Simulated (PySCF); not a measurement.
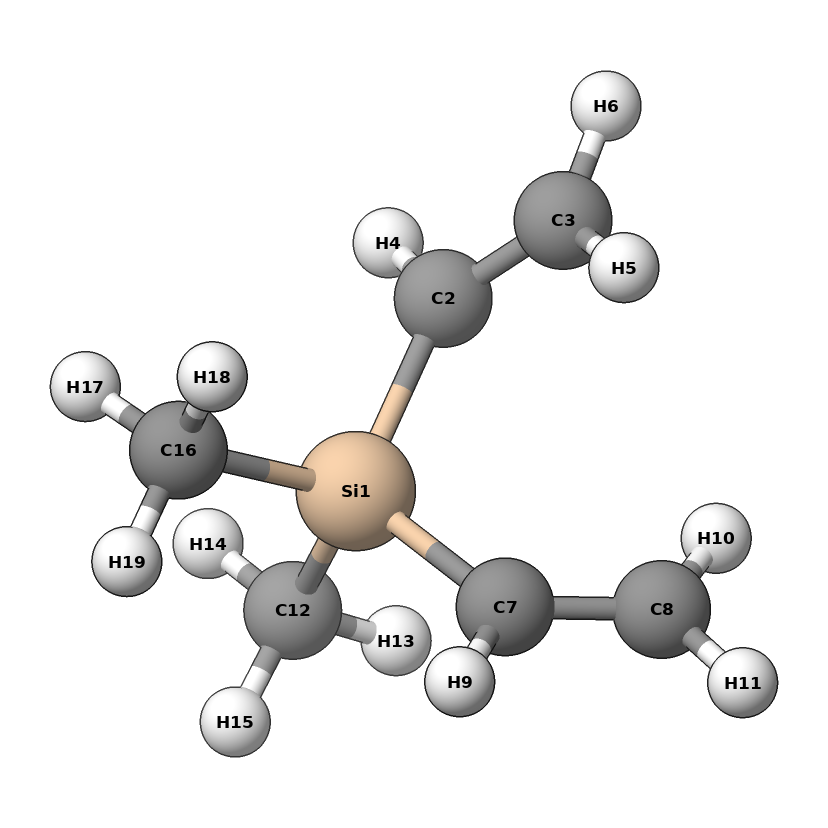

The geometry was computed by an optimisation with PBE0-D3(BJ)/def2-SVP. No frequency run is at hand to confirm it as a minimum. Method: B3LYP/pcJ-1 indirect spin-spin coupling, non-relativistic, gas phase (PySCF 2.14.0). Isotopes: 13C, 1H, 29Si.

Give the spin–spin coupling constants of these pairs, with the number of bonds between them: Si1/C16, Si1/C7, Si1/C12, Si1/C8, Si1/H13, Si1/C3, Si1/H9, Si1/H19, Si1/H14, Si1/H15, Si1/H10, Si1/H6.

| pair | bonds apart | J (Hz) |
| --- | --- | --- |
| Si1, C16 | 1 | −52.8 |
| Si1, C7 | 1 | −66.9 |
| Si1, C12 | 1 | −52.7 |
| Si1, C8 | 2 | −1.0 |
| Si1, H13 | 2 | 6.4 |
| Si1, C3 | 2 | −1.1 |
| Si1, H9 | 2 | −9.3 |
| Si1, H19 | 2 | 5.2 |
| Si1, H14 | 2 | 5.0 |
| Si1, H15 | 2 | 5.3 |
| Si1, H10 | 3 | −9.2 |
| Si1, H6 | 3 | −17.2 |

The B3LYP/pcJ-1 indirect spin-spin coupling run behind this (19 atoms in its input) needed 3.1 min of wall time on one thread of AMD EPYC, with a peak memory of 1.3 GiB. The host was shared with other jobs.
